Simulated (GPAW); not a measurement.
# Quasiparticle gap of RuBr2 (1T monolayer) in GPAW

Aim: the G0W0 gap of RuBr2 (1T monolayer) on LDA, step by step.

Method: LDA and many-body steps on it, plane waves, in GPAW 26.7.0.

## 1. Set-up

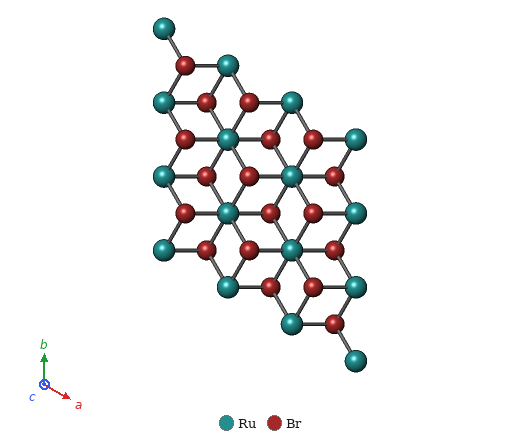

The cell as given, from above (ruthenium teal, bromine red). 3×3×1 cells are drawn. Some periodic images of atoms are drawn too.

The cell holds 3 atoms: 1 Ru and 2 Br. Cell: a = 3.938 Å, b = 3.938 Å, c = 14.200 Å, α = 90.0°, β = 90.0°, γ = 120.0°. Vacuum lies along c.

Structure file:

```cif
data_structure
_symmetry_space_group_name_H-M 'P 1'
_symmetry_Int_Tables_number 1
_cell_length_a 3.9377
_cell_length_b 3.9377
_cell_length_c 14.2000
_cell_angle_alpha 90.000
_cell_angle_beta 90.000
_cell_angle_gamma 120.000
_cell_volume 190.68
loop_
_atom_site_label
_atom_site_type_symbol
_atom_site_fract_x
_atom_site_fract_y
_atom_site_fract_z
_atom_site_occupancy
Ru1 Ru 0.00000 0.00000 0.50000 1
Br2 Br 0.33333 0.66667 0.61268 1
Br3 Br 0.66667 0.33333 0.38732 1
```

The start is a generated structure, not a measured one.

## 2. Relaxation

This step: GPAW 26.7.0; DFT, LDA, plane waves, PAW.

Gaps follow bond lengths, so the structure is brought to rest first.

Contents of run.py:

```python
import json
import numpy as np
from gpaw.mpi import world
from ase import Atoms
from ase.constraints import FixSymmetry
from ase.filters import FrechetCellFilter
from ase.optimize import BFGS
from gpaw import GPAW, PW, FermiDirac

atoms = Atoms(['Ru', 'Br', 'Br'],
    cell=[[3.9376770400, 0.0000000000, 0.0000000000],
      [-1.9688385200, 3.4101283485, 0.0000000000],
      [0.0000000000, 0.0000000000, 14.2000000000]],
    scaled_positions=[[0.0000000000, 0.0000000000, 0.5000000000],
      [0.3333333333, 0.6666666667, 0.6126780228],
      [0.6666666667, 0.3333333333, 0.3873219772]],
    pbc=(True, True, False))
atoms.set_constraint(FixSymmetry(atoms))
atoms.calc = GPAW(mode=PW(550),
    xc='LDA',
    kpts={'size': (9, 9, 1), 'gamma': True},
    occupations=FermiDirac(0.02),
    convergence={'density': 1e-5},
    txt='relax.txt')
steps = []
opt = BFGS(FrechetCellFilter(atoms, mask=[1, 1, 0, 0, 0, 1]), logfile='bfgs.log')
opt.attach(lambda: steps.append([atoms.get_potential_energy(), atoms.cell[:], atoms.positions.copy(), atoms.get_forces()]))
converged = opt.run(fmax=0.03, steps=50)
res = {'converged': bool(converged), 'steps': steps, 'cell': atoms.cell[:], 'frac': atoms.get_scaled_positions()}

if world.rank == 0:
    with open('result.json', 'w') as f:
        json.dump(res, f, default=lambda x: x.tolist())
```

On the command line:

```console
$ mpirun -n 8 gpaw python run.py
```

Numbers of over 12 decimals in the logs are rounded to 6 here.

The log of the run:

```text
Step     Time          Energy          fmax
BFGS:    0       -13.708574        2.581142
BFGS:    1       -14.064514        2.438881
BFGS:    2       -15.289303        0.623482
BFGS:    3       -15.299750        0.566010
BFGS:    4       -15.314906        0.190259
BFGS:    5       -15.317209        0.185302
BFGS:    6       -15.335119        0.017845
```

The job ended after 36 s (8 MPI ranks of Arm Neoverse V2, shared host; peak memory 1.6 GiB).

Relaxation path:

| step | energy less that of the first step (eV) | largest force (eV/Å) |
| --- | --- | --- |
| 1 | 0.0000 | 2.5811 |
| 2 | -0.3559 | 2.4389 |
| 3 | -1.5807 | 0.6235 |
| 4 | -1.5912 | 0.1596 |
| 5 | -1.6063 | 0.1903 |
| 6 | -1.6086 | 0.1853 |
| 7 | -1.6265 | 0.0031 |

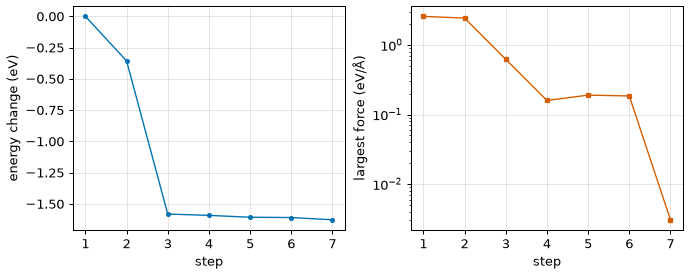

Energy and largest force along the relaxation.

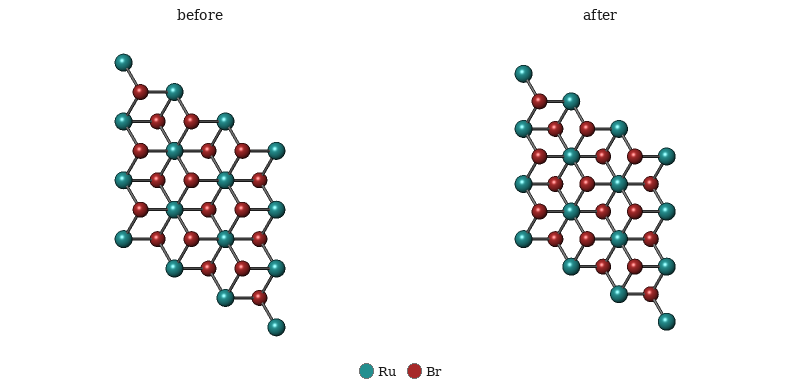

Before and after, at one scale.

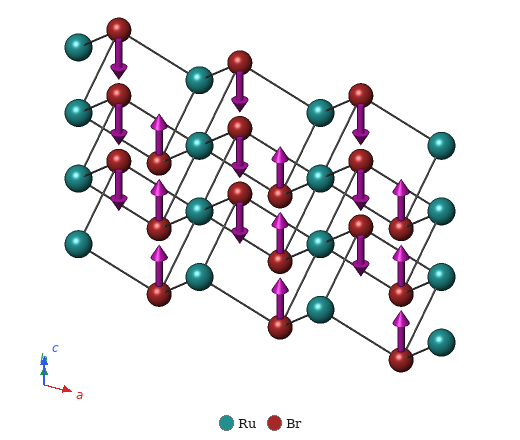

Displacements in the relaxation, exaggerated; the longest in the cell stands for 0.32 Å. 3×3×1 cells are drawn. Some periodic images of atoms are drawn too.

The atoms that moved most (Å):

| atom | dx | dy | dz | length |
| --- | --- | --- | --- | --- |
| Br2 | 0.000 | 0.000 | -0.318 | 0.318 |
| Br3 | 0.000 | 0.000 | 0.318 | 0.318 |

Final coordinates:

```xyz
3
Lattice="3.6879 0.0000 0.0000 -1.8440 3.1938 0.0000 0.0000 0.0000 14.2000" Properties=species:S:1:pos:R:3
Ru    0.0000    0.0000    7.1000
Br    0.0000    2.1292    8.3819
Br    1.8440    1.0646    5.8181
```

## 3. Ground state

The ground-state density comes first.

Contents of run.py:

```python
import json
import numpy as np
from gpaw.mpi import world
from ase import Atoms
from gpaw import GPAW, PW, FermiDirac

atoms = Atoms(['Ru', 'Br', 'Br'],
    cell=[[3.6879029381, 0.0000000000, 0.0000000000],
      [-1.8439514690, 3.1938176311, 0.0000000000],
      [0.0000000000, 0.0000000000, 14.2000000000]],
    scaled_positions=[[0.0000000000, 0.0000000000, 0.5000000000],
      [0.3333333333, 0.6666666667, 0.5902714609],
      [0.6666666667, 0.3333333333, 0.4097285391]],
    pbc=(True, True, False))
calc = GPAW(mode=PW(450),
    xc='LDA',
    kpts={'size': (9, 9, 1), 'gamma': True},
    occupations=FermiDirac(0.001),
    nbands=-7,
    convergence={'density': 1e-6, 'bands': -3},
    maxiter=100,
    txt='gs.txt')
atoms.calc = calc
res = {'energy': atoms.get_potential_energy()}
kpts = calc.get_ibz_k_points()
res['kpts'] = kpts
res['eigenvalues'] = [calc.get_eigenvalues(kpt=k) for k in range(len(kpts))]
res['n_electrons'] = calc.get_number_of_electrons()
calc.write('gs.gpw')

if world.rank == 0:
    with open('result.json', 'w') as f:
        json.dump(res, f, default=lambda x: x.tolist())
```

On the command line:

```console
$ mpirun -n 8 gpaw python run.py
```

The log of the run:

```text
__  _  _
 | _ |_)|_||  |
 |__||  | ||/\| - 26.7.0

Input parameters:
  mode=PW(ecut=450.000000),
  convergence={'density': 1e-06, 'bands': -3},
  kpts=MonkhorstPack(size=(9, 9, 1), gamma=True),
  maxiter=100,
  nbands=-7,
  occupations=Occupations(name='fermi-dirac', width=0.001, fixmagmom=False),
  xc=XC(name='LDA')
  [... matrices ...]
Diagonalizing LCAO Hamiltonian
Converting LCAO to pw mode

        Br

       Ru
            Br

Atoms  # Å, Bohr magnetons
|   | symbol |         x |        y |        z |    initial magnetic moments |
| 0 |     Ru |  0.000000 | 0.000000 | 7.100000 | ( 0.0000,  0.0000,  0.0000) |
| 1 |     Br | -0.000000 | 2.129212 | 8.381855 | ( 0.0000,  0.0000,  0.0000) |
| 2 |     Br |  1.843951 | 1.064606 | 5.818145 | ( 0.0000,  0.0000,  0.0000) |

Unit cell  # Å
| periodic |         x |        y |         z |   lengths |     angles |
|      yes |  3.687903 | 0.000000 |  0.000000 |  3.687903 |  90.000000 |
|      yes | -1.843951 | 3.193818 |  0.000000 |  3.687903 |  90.000000 |
|       no |  0.000000 | 0.000000 | 14.200000 | 14.200000 | 120.000000 |

Number of symmetries: 12
Symmetry operations  # r_c * U_cc + t_c -> r_c
|    | kind |            matrix            |
|  0 |  σ   |  1, 1, 0,  0,-1, 0,  0, 0, 1 |
|  1 |  S6  |  1, 1, 0, -1, 0, 0,  0, 0,-1 |
|  2 |  E   |  1, 0, 0,  0, 1, 0,  0, 0, 1 |
|  3 |  C2  |  1, 0, 0, -1,-1, 0,  0, 0,-1 |
|  4 |  C2  |  0, 1, 0,  1, 0, 0,  0, 0,-1 |
|  5 |  C3  |  0, 1, 0, -1,-1, 0,  0, 0, 1 |
|  6 |  S6  |  0,-1, 0,  1, 1, 0,  0, 0,-1 |
|  7 |  σ   |  0,-1, 0, -1, 0, 0,  0, 0, 1 |
|  8 |  σ   | -1, 0, 0,  1, 1, 0,  0, 0, 1 |
|  9 |  i   | -1, 0, 0,  0,-1, 0,  0, 0,-1 |
| 10 |  C3  | -1,-1, 0,  1, 0, 0,  0, 0, 1 |
| 11 |  C2  | -1,-1, 0,  0, 1, 0,  0, 0,-1 |

BZ-sampling:
  Number of BZ points: 81
  Number of IBZ points: 12

  Monkhorst-Pack size: [9, 9, 1]
  Monkhorst-Pack shift: [0, 0, 0]

K-points  # in reciprocal-cell coordinates
|     |                                coordinates |     weight |
|   0 | (  0.00000000,   0.00000000,   0.00000000) | 0.01234568 |
|   1 | (  0.11111111,   0.00000000,   0.00000000) | 0.07407407 |
|   2 | (  0.22222222,  -0.11111111,   0.00000000) | 0.07407407 |
|   3 | (  0.22222222,   0.00000000,   0.00000000) | 0.07407407 |
|   4 | (  0.33333333,  -0.11111111,   0.00000000) | 0.14814815 |
|   5 | (  0.33333333,   0.00000000,   0.00000000) | 0.07407407 |
|   6 | (  0.33333333,   0.33333333,   0.00000000) | 0.02469136 |
|   7 | (  0.44444444,  -0.22222222,   0.00000000) | 0.07407407 |
|   8 | (  0.44444444,  -0.11111111,   0.00000000) | 0.14814815 |
|   9 | (  0.44444444,   0.00000000,   0.00000000) | 0.07407407 |
| ... |                                            |            |
|  11 | (  0.44444444,   0.44444444,   0.00000000) | 0.07407407 |

Plane wave coefficients: 3667
Cutoff: 450.000000 eV

Spin-components: 1 (collinear spins)
Bands:           22
Projectors:      16
Spin-degeneracy: 2
Datatype:        complex128

  Storage: CPU
  Wave functions: 15_362_688 bytes (1_920_336 per core)
  Projectors: 16_060_992 bytes (2_007_624 per core)
  [... matrices ...]
Parallelization:
  kpt:    4
  domain: 2
  band:   1

Density:
  Valence electrons: 30.0
  Components: 1
  Grid points: [20 20 70]
  Charge: 0.0  # |e|

Potential:
  Grid points: [20 20 70]

species:
  Ru:
    name:    Ruthenium
    Z:       44.0
    valence: 16
    core:    28
    charge:  0.0  # [|e|]
    compensation charges:
      type: gauss
      rc: 0.39  # [Å]
      lmax: 2
    cutoffs:
      filter: 2.16  # [Å]
      core: 1.30  # [Å]
    projectors
    | kind |    occ | energy [eV] | rcut [Å] |
    |   4s |  2.000 |     -76.385 |    1.281 |
    |   5s |  1.000 |      -4.507 |    1.281 |
    |   4p |  6.000 |     -46.536 |    1.286 |
    |   5p |  0.000 |      -1.033 |    1.286 |
    |   4d |  7.000 |      -5.402 |    1.254 |
    |    d |        |      21.810 |    1.254 |

    Using partial waves for Ru as LCAO basis

  Br:
    name:    Bromine
    Z:       35.0
    valence: 7
    core:    28
    charge:  0.0  # [|e|]
    compensation charges:
      type: gauss
      rc: 0.35  # [Å]
      lmax: 2
    cutoffs:
      filter: 1.98  # [Å]
      core: 2.38  # [Å]
    projectors
    | kind |    occ | energy [eV] | rcut [Å] |
    |   4s |  2.000 |     -20.306 |    1.111 |
    |   4p |  5.000 |      -8.003 |    1.111 |
    |    s |        |       6.906 |    1.111 |
    |    p |        |      19.208 |    1.111 |
    |    d |        |       0.000 |    1.111 |

    Using partial waves for Br as LCAO basis

Reference energy: -264748.503732  # eV

eigensolver:
  PPCG
  Converge bands: -3
  niter=2

density mixing:
  MSR1-Mixer
  Pratt-step length: 0.05
  Maximum mixing coefficient: 0.75
  Old densities: 10
  SVD Regularization: 0.005
  Good broyden scale: 1.0
  Trust region scale: 1.0
  Backstep threshold: 4.0
  History deletion threshold: 6.0
  Fourier metric: weight=20.0, sigma=0.015

occupation numbers:
  Fermi-Dirac:
    width: 0.0010  # eV

poisson solver:
  ecut: 3600.000000  # eV

xc functional:
  name: None

Initialization done in: 0.849 s

convergence criteria:
- Maximum integral of absolute [dens]ity change: 1e-06 electrons / valence electron
- Maximum [total energy] change in last 3 cyles: 0.0005 eV / valence electron
- Maximum integral of absolute [eigenst]ate change: 4e-08 eV^2 / valence electron
maximum number of iterations: 100

SCF iterations
|iter     |     time |      energy | eigst |  dens |
|iter:   1|  |  -15.642022 | +0.67 |       |
|iter:   2|  |  -15.614260 | -0.67 | -1.30 |
|iter:   3|  |  -15.324405 | -0.99 | -1.33 |
|iter:   4|  |  -15.321484 | -1.63 | -1.88 |
|iter:   5|  |  -15.297794 | -2.23 | -2.02 |
|iter:   6|  |  -15.296202 | -3.61 | -2.45 |
|iter:   7|  |  -15.296186c| -4.46 | -3.09 |
|iter:   8|  |  -15.296185c| -5.08 | -3.76 |
|iter:   9|  |  -15.296186c| -5.64 | -4.63 |
|iter:  10|  |  -15.296186c| -6.15 | -5.27 |
|iter:  11|  |  -15.296186c| -6.65 | -6.00 |
|iter:  12|  |  -15.296186c| -7.10 | -6.28c|
|iter:  13|  |  -15.296186c| -7.47c| -6.96c|

Converged in 13 steps
SCF loop duration: 3.391 s (0.261 s/step)
Energy contributions relative to reference atoms: (reference = -264748.503732)
  [... matrices ...]
Energy contributions:
  Kinetic:          13.399709
  Coulomb:         -12.324970
  Zero:             -0.478762
  External:          0.000000
  Xc:              -15.892162
  Entropy:          -0.000000
  Spinorbit:         0.000000
  ----------------------------
  Free energy:     -15.296186
  Extrapolated:    -15.296186

dipole moment: (-6.379881, -11.050278, -0.000020)  # |e|*Ang

Fermi level: 0.062
Eigenvalues  # (at kpt = [0.000, 0.000, 0.000])
| band index |      eig [eV] | occ [0-2] |
|          0 |       -72.269 |     2.000 |
|        ... |               |           |
|          7 |        -6.081 |     2.000 |
|          8 |        -6.081 |     2.000 |
|          9 |        -3.675 |     2.000 |
|         10 |        -3.228 |     2.000 |
|         11 |        -3.228 |     2.000 |
|         12 |        -1.884 |     2.000 |
|         13 |        -1.880 |     2.000 |
|         14 |        -0.766 |     2.000 |
|         15 |         1.522 |     0.000 |
|         16 |         1.522 |     0.000 |
|         17 |         2.861 |     0.000 |
|         18 |         3.907 |     0.000 |
|         19 |         4.059 |     0.000 |
|         20 |         4.533 |     0.000 |
|         21 |         6.669 |     0.000 |

Gap: 1.024 eV
Transition (v -> c):
  (s=0, k=3, n=14, [0.22, 0.00, 0.00]) -> (s=0, k=3, n=15, [0.22, 0.00, 0.00])
No difference between direct/indirect transitions
vacuum-level: 4.289  # V
# Writing to gs.gpw (mode='')
  [... matrices ...]
```

Wall time 6.1 s (8 MPI ranks); peak memory 1.3 GiB; 43 s of CPU time.

This step gave:

| Item | Value |
| --- | --- |
| total energy | -15.30 eV |
| gap | 1.024 eV |
| k of the valence top | 0.2222, 0, 0 |
| k of the conduction bottom | 0.2222, 0, 0 |
| least direct gap | 1.024 eV |

The gap is direct, at (0.222, 0.000, 0.000).

## 4. Bands along the symmetry lines

The cheap functional maps the bands first; the places of the edges decide which points the dearer methods must see.

Contents of run.py:

```python
import json
import numpy as np
from gpaw.mpi import world
from gpaw import GPAW

path = [[0.000000, 0.000000, 0.000000],
    [0.062500, 0.000000, 0.000000],
    [0.125000, 0.000000, 0.000000],
    [0.187500, 0.000000, 0.000000],
    [0.250000, 0.000000, 0.000000],
    [0.312500, 0.000000, 0.000000],
    [0.375000, 0.000000, 0.000000],
    [0.437500, 0.000000, 0.000000],
    [0.500000, 0.000000, 0.000000],
    [0.479167, 0.041667, 0.000000],
    [0.458333, 0.083333, 0.000000],
    [0.437500, 0.125000, 0.000000],
    [0.416667, 0.166667, 0.000000],
    [0.395833, 0.208333, 0.000000],
    [0.375000, 0.250000, 0.000000],
    [0.354167, 0.291667, 0.000000],
    [0.333333, 0.333333, 0.000000],
    [0.291667, 0.291667, 0.000000],
    [0.250000, 0.250000, 0.000000],
    [0.208333, 0.208333, 0.000000],
    [0.166667, 0.166667, 0.000000],
    [0.125000, 0.125000, 0.000000],
    [0.083333, 0.083333, 0.000000],
    [0.041667, 0.041667, 0.000000],
    [0.000000, 0.000000, 0.000000]]
calc = GPAW('gs.gpw').fixed_density(kpts=path,
    symmetry='off',
    nbands=25,
    convergence={'bands': 21},
    txt='bands.txt')
res = {}
kpts = calc.get_ibz_k_points()
res['kpts'] = kpts
res['eigenvalues'] = [calc.get_eigenvalues(kpt=k) for k in range(len(kpts))]
res['n_electrons'] = calc.get_number_of_electrons()

if world.rank == 0:
    with open('result.json', 'w') as f:
        json.dump(res, f, default=lambda x: x.tolist())
```

On the command line:

```console
$ mpirun -n 8 gpaw python run.py
```

The log of the run:

```text
Diagonalizing LCAO Hamiltonian
Converting LCAO to pw mode
convergence criteria:
- Maximum integral of absolute [eigenst]ate change: 4e-08 eV^2 / valence electron
maximum number of iterations: 100

SCF iterations
|iter     |     time |      energy | eigst |  dens |
|iter:   1|  |             | +1.14 |       |
|iter:   2|  |             | +0.13 |       |
|iter:   3|  |             | -0.87 |       |
[...]
|iter:   9|  |             | -6.30 |       |
|iter:  10|  |             | -7.11 |       |
|iter:  11|  |             | -7.69c|       |
SCF steps: 11
  __  _  _
 | _ |_)|_||  |
 |__||  | ||/\| - 26.7.0

Input parameters:
  mode=PW(ecut=450.000000),
  convergence={'bands': 21},
  gpts=array([20, 20, 70]),
  kpts=KPoints(kpts=array([[0.      , 0.      , 0.      ],
         [0.0625  , 0.      , 0.      ],
         [0.125   , 0.      , 0.      ],
         [0.1875  , 0.      , 0.      ],
[...]
[0.479167, 0.041667, 0.      ],
         [0.458333, 0.083333, 0.      ],
[...]
[0.416667, 0.166667, 0.      ],
[...]
[0.25    , 0.25    , 0.      ],
[...]
[0.125   , 0.125   , 0.      ],
         [0.083333, 0.083333, 0.      ],
         [0.041667, 0.041667, 0.      ],
         [0.      , 0.      , 0.      ]])),
  maxiter=100,
  nbands=25,
  occupations=Occupations(name='fermi-dirac', width=0.001, fixmagmom=False),
  parallel={},
  symmetry=Symmetry(point_group=False, time_reversal=False),
  xc=XC(name='LDA')
  [... matrices ...]
timing:  # [seconds]
  Total: 0.043  # ━━━━━━━━━━━━━━━━━━━━━━━━━━━━━━━━━━━━━━━━━━━━━━━━━━━━━━━━━━━
```

Elapsed: 8.6 s, on 8 MPI ranks; peak memory 1.4 GiB.

Numbers from this step:

```
gap                        : 1.043 eV
k of the valence top       : 0.125, 0.125, 0
k of the conduction bottom : 0.25, 0, 0
least direct gap           : 1.046 eV
```

The gap is 1.043 eV, +0.019 eV from the run before at this level.

Electronic bands along the path, in eV, zero at the top of the highest filled band:

| point | band 12 | band 13 | band 14 | band 15 | band 16 | band 17 | band 18 | band 19 |
| --- | --- | --- | --- | --- | --- | --- | --- | --- |
| Γ | -2.69 | -1.35 | -1.35 | -0.23 | 2.06 | 2.06 | 3.39 | 4.44 |
| M | -3.73 | -1.26 | -0.56 | -0.39 | 1.97 | 1.97 | 4.97 | 5.07 |
| K | -4.28 | -0.95 | -0.23 | -0.23 | 1.42 | 1.42 | 6.62 | 7.25 |
| Γ | -2.69 | -1.35 | -1.35 | -0.23 | 2.06 | 2.06 | 3.39 | 4.44 |

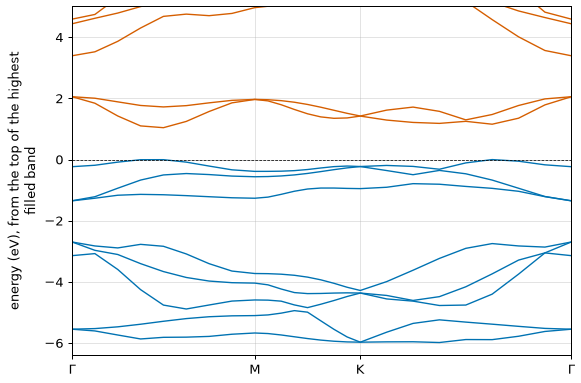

Electronic bands along the path; lines of filled and empty bands in two colours.

## 5. Empty states on the mesh, 9×9×1 mesh, 281 bands

The sums over transitions need many empty states on a uniform mesh; this step solves for them.

Contents of run.py:

```python
import json
import numpy as np
from gpaw.mpi import world
from gpaw import GPAW

calc = GPAW('gs.gpw').fixed_density(kpts={'size': (9, 9, 1), 'gamma': True},
    parallel={'domain': 1, 'band': 1},
    txt='nscf.txt')
calc.diagonalize_full_hamiltonian(nbands=281)
calc.write('full.gpw', mode='all')
res = {}
kpts = calc.get_ibz_k_points()
res['kpts'] = kpts
res['eigenvalues'] = [calc.get_eigenvalues(kpt=k) for k in range(len(kpts))]
res['n_electrons'] = calc.get_number_of_electrons()

if world.rank == 0:
    with open('result.json', 'w') as f:
        json.dump(res, f, default=lambda x: x.tolist())
```

On the command line:

```console
$ mpirun -n 8 gpaw python run.py
```

The log of the run:

```text
Diagonalizing LCAO Hamiltonian
Converting LCAO to pw mode
convergence criteria:
- Maximum integral of absolute [eigenst]ate change: 4e-08 eV^2 / valence electron
maximum number of iterations: 100

SCF iterations
|iter     |     time |      energy | eigst |  dens |
|iter:   1|  |             | +0.71 |       |
|iter:   2|  |             | -0.50 |       |
|iter:   3|  |             | -1.03 |       |
[...]
|iter:  11|  |             | -6.70 |       |
|iter:  12|  |             | -7.15 |       |
|iter:  13|  |             | -7.53c|       |
SCF steps: 13
  __  _  _
 | _ |_)|_||  |
 |__||  | ||/\| - 26.7.0

Input parameters:
  mode=PW(ecut=450.000000),
  convergence={'density': 1e-06, 'bands': -3},
  gpts=array([20, 20, 70]),
  kpts=MonkhorstPack(size=(9, 9, 1), gamma=True),
  maxiter=100,
  nbands=22,
  occupations=Occupations(name='fermi-dirac', width=0.001, fixmagmom=False),
  parallel={'domain': 1, 'band': 1},
  xc=XC(name='LDA')
Matrix size: 3637x3637
# Writing to full.gpw (mode='all')
  [... matrices ...]

timing:  # [seconds]
  Total: 120.593  # ━━━━━━━━━━━━━━━━━━━━━━━━━━━━━━━━━━━━━━━━━━━━━━━━━━━━━━━━━
```

The job ended after 2.1 min (8 MPI ranks; peak memory 7.9 GiB; 15 min of CPU time).

This step gave:

| Item | Value |
| --- | --- |
| gap | 1.024 eV |
| k of the valence top | 0.2222, 0, 0 |
| k of the conduction bottom | 0.2222, 0, 0 |
| least direct gap | 1.024 eV |
| k points computed | 12 |
| lowest point of the top converged band, above the valence top | 76.5581 eV |

On this mesh the gap is 1.024 eV.

(Part 1 of 2 ends here.)

[Paths, hosts, dates, memory and timing lines, banners, echoed tables and standing remarks are left out of the program output.]

[Logs are printed without paths, hosts, clocks, repeated set-up lines and the standing remarks that a program may print on its own settings, such as how far it seeks lower states.]

[Runs of the session that timed out or met a known fault of the program may be left out.]

[Hosts, paths, dates, database ids (printed as entryN), source tags and the programs' standing remarks are cut or masked in the printed files.]
